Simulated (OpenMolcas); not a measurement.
# SiH2Cl− (SMILES [SiH2-]Cl): a chain of runs

Aim: the energy (UHF/STO-3G), then a single-point energy (CASSCF(2,2)/STO-3G), then a single-point energy (CASPT2(2,2)/STO-3G), then the energy (SC-NEVPT2(2,2)/STO-3G), then the energy (MRCI(2,2)/STO-3G) of SiH2Cl−. 

Program for the calculation: OpenMolcas 26.06.

3 further runs of the same task are left out: 1 for a known fault of the program, 2 set aside as unsound or not needed.

**1. The structure to begin with**

The species is SiH2Cl− (4 atoms), meant as a singlet with charge -1. As SMILES, `[SiH2-]Cl`. The Si1–Cl2 distance was set to 3.435 Å, away from the relaxed value. At this shape a bond of the SMILES string is far longer than usual.

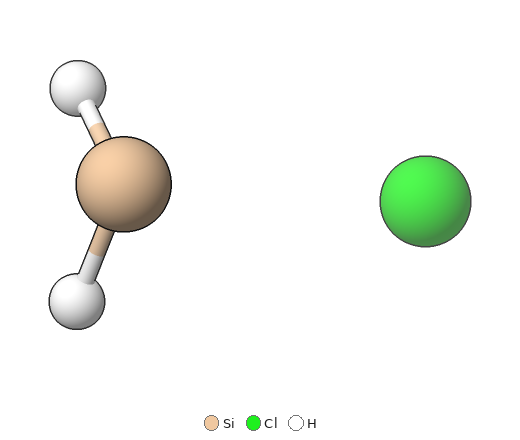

The structure, seen from a chosen angle (silicon light orange, chlorine green, hydrogen white).

**2. A single-point energy at UHF/STO-3G (run 1)**

Contents of step1.inp:

```
* ClH2Si Hartree-Fock

&GATEWAY
 BasLib
 $CurrDir
 Coord
 4
 bohr
 Si    -2.96285624     1.33807916    -0.01206023
 Cl     3.15982995    -0.23145366     1.46364958
 H     -3.87593411    -1.32418590    -0.17937658
 H     -2.44369178     1.78709699    -2.74791123
 Basis
 STO-3G
 Group
 NoSym

&SEWARD

&SCF
 UHF
 Charge
 -1
 Scramble
 0.25
 PrOrbitals
 1 1
```

The basis set STO-3G is read from a file made from the Basis Set Exchange's data (not shown).

Launch:

```sh
$ export MOLCAS_MEM=1860
$ pymolcas step1.inp > step1.log
```

The log of the run:

```text
--- Start Module: gateway ---
[...]
--- Stop Module: gateway /rc=_RC_ALL_IS_WELL_ ---
--- Start Module: seward ---
[...]
      Basis functions           20
--- Stop Module: seward /rc=_RC_ALL_IS_WELL_ ---
--- Start Module: scf ---
[...]
       Convergence after  18 Iterations
[...]
::    Total SCF energy                               -741.1665837570
[...]
      Total spin, S                                     0.0430312085
[...]
      Total electronic charge=   34.000000
      Total            charge=   -1.000000
[...]
      Dipole Moment (debye):
      Origin of the operator (angstrom)=    0.1730    0.2428    0.3901
                   X= -5.7155E+00               Y=  1.3875E+00               Z= -1.4690E+00           Total=  6.0622E+00
      Center of Charge (angstrom)
[...]
--- Stop Module: scf /rc=_RC_ALL_IS_WELL_ ---
[...]
```

Wall time 1.8 s (1 thread of Arm Neoverse V1, shared host); peak memory 0.37 GiB.

**3. A single-point energy at CASSCF(2,2)/STO-3G (run 2)**

Contents of step2.input:

```
* ClH2Si CASSCF
>>> EXPORT MOLCAS_PRINT=2

&gateway
 baslib
 $CurrDir
 coord
 4
 bohr
 Si    -2.96285624     1.33807916    -0.01206023
 Cl     3.15982995    -0.23145366     1.46364958
 H     -3.87593411    -1.32418590    -0.17937658
 H     -2.44369178     1.78709699    -2.74791123
 basis
 STO-3G
 group
 NoSym

&seward

&rasscf
 fileorb
 $CurrDir/step1.UnaOrb
 spin
 1
 nactel
 2 0 0
 inactive
 16
 ras2
 2
 orblisting
 Nothing
 orbappear
 Compact
```

The basis set STO-3G is read from a file made from the Basis Set Exchange's data (not shown).

Launch:

```sh
$ export MOLCAS_MEM=1860
$ pymolcas step2.input > step2.log
```

The log of the run:

```text
--- Start Module: gateway ---
[...]
--- Stop Module: gateway /rc=_RC_ALL_IS_WELL_ ---
--- Start Module: seward ---
[...]
      Basis functions           20
--- Stop Module: seward /rc=_RC_ALL_IS_WELL_ ---
--- Start Module: rasscf ---
[...]
      Number of active orbitals                  2
[...]
      Spin quantum number                      0.0
[...]
      Active orbitals                            2
[...]
      Number of CSFs                             3
[...]
      Number of root(s) required                 1
[...]
      Convergence after 12 iterations
[...]
      printout of CI-coefficients larger than  0.05 for root  1
      energy=    -741.178412
      conf/sym  11     Coeff  Weight
             1  20   0.98950 0.97911
             3  02  -0.14454 0.02089
      Natural orbitals and occupation numbers for root  1
      sym 1:   1.958218   0.041782
      ************************************************************************************************************************
      *                                                    Final results                                                     *
[...]
::    RASSCF root number  1 Total energy:   -741.17841153
[...]
      Total electronic charge=   34.000000
      Total            charge=   -1.000000
[...]
      Dipole Moment (debye):
      Origin of the operator (angstrom)=    0.1730    0.2428    0.3901
                   X= -5.8148E+00               Y=  1.4730E+00               Z= -1.4203E+00           Total=  6.1643E+00
      Center of Charge (angstrom)
[...]
--- Stop Module: rasscf /rc=_RC_ALL_IS_WELL_ ---
[...]
```

It took 1.7 s on 1 thread of Arm Neoverse V1, shared host; peak memory 0.37 GiB.

**4. The energy at CASPT2(2,2)/STO-3G (run 3)**

Contents of step3.inp:

```
&GATEWAY
  BasLib
  $CurrDir
  Coord
  4
  bohr
  Si    -2.96285624     1.33807916    -0.01206023
  Cl     3.15982995    -0.23145366     1.46364958
  H     -3.87593411    -1.32418590    -0.17937658
  H     -2.44369178     1.78709699    -2.74791123
  Basis
  STO-3G
  Group
  NoSym

&SEWARD

&RASSCF
  FileOrb
  $CurrDir/step2.RasOrb
  Spin
  1
  Nactel
  2 0 0
  Inactive
  16
  Ras2
  2
  OrbListing
  Nothing
  OrbAppear
  Compact

&CASPT2
  Imaginary
  0.1
  Frozen
  10
```

The basis set STO-3G is read from a file made from the Basis Set Exchange's data (not shown).

Launch:

```sh
$ export MOLCAS_MEM=1860
$ pymolcas step3.inp > step3.log
```

The log of the run:

```text
--- Start Module: gateway ---
[...]
--- Stop Module: gateway /rc=_RC_ALL_IS_WELL_ ---
[...]
      Basis functions           20
[...]
--- Start Module: rasscf ---
[...]
      Number of active orbitals                  2
[...]
      Spin quantum number                      0.0
[...]
      Active orbitals                            2
[...]
      Number of CSFs                             3
[...]
      Number of root(s) required                 1
[...]
      Convergence after  4 iterations
[...]
      printout of CI-coefficients larger than  0.05 for root  1
      energy=    -741.178412
      conf/sym  11     Coeff  Weight
             1  20   0.98950 0.97911
             3  02  -0.14453 0.02089
      Natural orbitals and occupation numbers for root  1
      sym 1:   1.958220   0.041780
      ************************************************************************************************************************
      *                                                    Final results                                                     *
[...]
::    RASSCF root number  1 Total energy:   -741.17841153
[...]
      Total electronic charge=   34.000000
      Total            charge=   -1.000000
[...]
      Dipole Moment (debye):
      Origin of the operator (angstrom)=    0.1730    0.2428    0.3901
                   X= -5.8148E+00               Y=  1.4730E+00               Z= -1.4204E+00           Total=  6.1644E+00
      Center of Charge (angstrom)
[...]
--- Stop Module: rasscf /rc=_RC_ALL_IS_WELL_ ---
--- Start Module: caspt2 ---
[...]
 ###    WARNING: User changed nr of frozen orbitals.                         ###
 ###############################################################################
[...]
      E2 (Variational):          -0.0258845942
      Total energy:            -741.2042961197
[...]
      Reference weight:           0.98609
[...]
::    CASPT2 Root  1     Total energy:   -741.20429612
[...]
--- Stop Module: caspt2 /rc=_RC_ALL_IS_WELL_ ---
[...]
```

It took 1.7 s on 1 thread of Arm Neoverse V1, shared host; peak memory 0.37 GiB.

**5. The energy at SC-NEVPT2(2,2)/STO-3G (run 4)**

Contents of step4.input:

```
* ClH2Si NEVPT2

&GATEWAY
  BASLIB=$CurrDir
  COORD
  4
  bohr
  Si    -2.96285624     1.33807916    -0.01206023
  Cl     3.15982995    -0.23145366     1.46364958
  H     -3.87593411    -1.32418590    -0.17937658
  H     -2.44369178     1.78709699    -2.74791123
  BASIS=STO-3G
  GROUP=NoSym

&SEWARD

&RASSCF
  FILEORB=$CurrDir/step2.RasOrb
  SPIN=1
  NACTEL=2 0 0
  INACTIVE=16
  RAS2=2
  ORBLISTING=Nothing
  ORBAPPEAR=Compact

&CASPT2
  SC-NEVPT2
  FROZEN=10
```

The basis set STO-3G is read from a file made from the Basis Set Exchange's data (not shown).

Launch:

```sh
$ export MOLCAS_MEM=1860
$ pymolcas step4.input > step4.log
```

The log of the run:

```text
--- Start Module: gateway ---
[...]
--- Stop Module: gateway /rc=_RC_ALL_IS_WELL_ ---
[...]
      Basis functions           20
[...]
--- Start Module: rasscf ---
[...]
      Number of active orbitals                  2
[...]
      Spin quantum number                      0.0
[...]
      Active orbitals                            2
[...]
      Number of CSFs                             3
[...]
      Number of root(s) required                 1
[...]
      Convergence after  4 iterations
[...]
      printout of CI-coefficients larger than  0.05 for root  1
      energy=    -741.178412
      conf/sym  11     Coeff  Weight
             1  20   0.98950 0.97911
             3  02  -0.14453 0.02089
      Natural orbitals and occupation numbers for root  1
      sym 1:   1.958220   0.041780
      ************************************************************************************************************************
      *                                                    Final results                                                     *
[...]
::    RASSCF root number  1 Total energy:   -741.17841153
[...]
      Total electronic charge=   34.000000
      Total            charge=   -1.000000
[...]
      Dipole Moment (debye):
      Origin of the operator (angstrom)=    0.1730    0.2428    0.3901
                   X= -5.8148E+00               Y=  1.4730E+00               Z= -1.4204E+00           Total=  6.1644E+00
      Center of Charge (angstrom)
[...]
--- Stop Module: rasscf /rc=_RC_ALL_IS_WELL_ ---
--- Start Module: caspt2 ---
[...]
 ###    WARNING: User changed nr of frozen orbitals.                         ###
 ###############################################################################
[...]
      E2 (Variational):          -0.0242889101
[...]
      E2 (Variational):          -0.0242875168
      Total energy:            -741.2026990423
[...]
      Reference weight:           0.98790
[...]
::    SC-NEVPT2 Root  1     Total energy:   -741.20269904
[...]
--- Stop Module: caspt2 /rc=_RC_ALL_IS_WELL_ ---
[...]
```

Wall time 1.6 s (1 thread of Arm Neoverse V1, shared host); peak memory 0.37 GiB.

**6. The energy at MRCI(2,2)/STO-3G (run 5)**

Contents of step5.inp:

```
&GATEWAY
 BasLib=$CurrDir
 Coord
 4
 bohr
 Si    -2.96285624     1.33807916    -0.01206023
 Cl     3.15982995    -0.23145366     1.46364958
 H     -3.87593411    -1.32418590    -0.17937658
 H     -2.44369178     1.78709699    -2.74791123
 Basis=STO-3G
 Group=NoSym

&SEWARD

&RASSCF
 FileOrb=$CurrDir/step2.RasOrb
 Spin=1
 Nactel=2 0 0
 Inactive=16
 Ras2=2
 OrbListing=Nothing
 OrbAppear=Compact

&MOTRA
 LumOrb
 Frozen=10

&GUGA
 Electrons=14
 Spin=1
 Inactive=6
 Active=2
 CIAll=1

&MRCI
 SDCI
```

The basis set STO-3G is read from a file made from the Basis Set Exchange's data (not shown).

Launch:

```sh
$ export MOLCAS_MEM=1860
$ pymolcas step5.inp > step5.log
```

The log of the run:

```text
--- Start Module: gateway ---
[...]
--- Stop Module: gateway /rc=_RC_ALL_IS_WELL_ ---
[...]
      Basis functions           20
[...]
      Number of active orbitals                  2
[...]
      Spin quantum number                      0.0
[...]
      Active orbitals                            2
[...]
      Number of CSFs                             3
[...]
      Number of root(s) required                 1
[...]
      Convergence after  4 iterations
[...]
      printout of CI-coefficients larger than  0.05 for root  1
      energy=    -741.178412
      conf/sym  11     Coeff  Weight
             1  20   0.98950 0.97911
             3  02  -0.14453 0.02089
      Natural orbitals and occupation numbers for root  1
      sym 1:   1.958220   0.041780
      ************************************************************************************************************************
      *                                                    Final results                                                     *
[...]
::    RASSCF root number  1 Total energy:   -741.17841153
[...]
      Dipole Moment (debye):
      Origin of the operator (angstrom)=    0.1730    0.2428    0.3901
                   X= -5.8148E+00               Y=  1.4730E+00               Z= -1.4204E+00           Total=  6.1644E+00
      Center of Charge (angstrom)
[...]
      *** WARNING: Default frozen orbitals is overwritten by user input.
      *** Default values:   7
[...]
--- Start Module: guga ---
[...]
--- Stop Module: guga /rc=_RC_ALL_IS_WELL_ ---
--- Start Module: mrci ---
[...]
       (But an ACPF correction will be computed)
       USE THE DEFAULT ACPF G-VALUE GFAC=  0.14285714285714285
[...]
                      CI ENERGY:  -741.21667044
[...]
                ACPF CORRECTION:    -0.00104386
[...]
      Total electronic charge=   34.000000
      Total            charge=   -1.000000
[...]
     ACPF CORRECTION:     -0.00104386
[...]
  CI State   1     Total energy:   -741.21667044     QDav:     -0.00122339     QACPF:     -0.00104386
[...]
--- Stop Module: mrci /rc=_RC_ALL_IS_WELL_ ---
[...]
```

Wall time 1.8 s (1 thread of Arm Neoverse V1, shared host); peak memory 0.37 GiB.

**7. What came out**

| quantity | value |
| --- | --- |
| run 1, UHF/STO-3G: total energy | -741.16658 Eh |
| run 1, UHF/STO-3G: HOMO energy | 0.76 eV |
| run 1, UHF/STO-3G: LUMO energy | 10.74 eV |
| run 1, UHF/STO-3G: HOMO–LUMO gap (to an unbound level, set by the basis) | 9.98 eV |
| run 1, UHF/STO-3G: ⟨S²⟩ | 0.045 |
| run 2, CASSCF(2,2)/STO-3G: total energy | -741.17841 Eh |
| run 3, CASPT2(2,2)/STO-3G: total energy | -741.20430 Eh |
| run 4, SC-NEVPT2(2,2)/STO-3G: total energy | -741.20270 Eh |
| run 5, MRCI(2,2)/STO-3G: total energy | -741.21667 Eh |

In words: The HOMO (run 1, UHF/STO-3G) lies at positive energy, 0.76 eV: the electron is unbound at this level or held by a compact basis; values depend on the basis. Mulliken charges (run 3, CASPT2(2,2)/STO-3G) of the CASSCF density run from -0.95 on Cl2 to +0.45 on Si1. Mulliken charges (run 4, SC-NEVPT2(2,2)/STO-3G) of the CASSCF density run from -0.95 on Cl2 to +0.45 on Si1.
